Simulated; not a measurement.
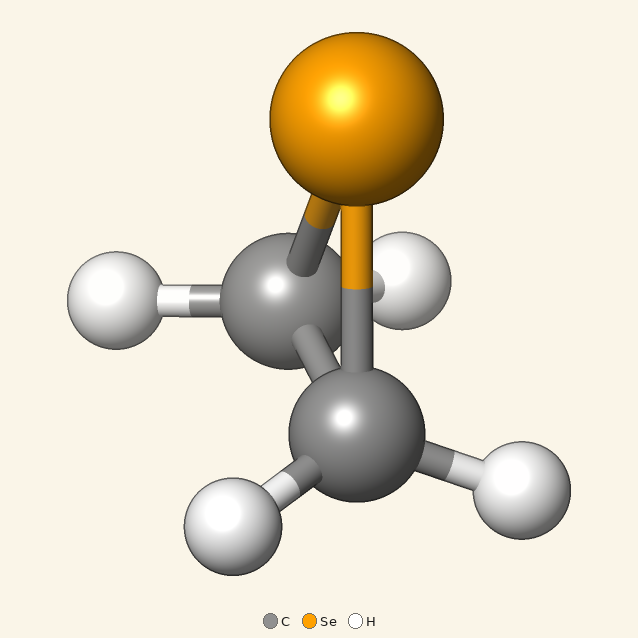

Geometry: moved along internal coordinates away from the minimum. Method: RKS PBE-D4/def2-TZVPP.

Predict the main results.

The species is C₂H₄Se (`C1C[Se]1`).
- dispersion correction: −11.5 kJ/mol

Run time: the run behind this (7 atoms in its input) took 1.8 s on 2 threads (processor not recorded). The program was a development build.
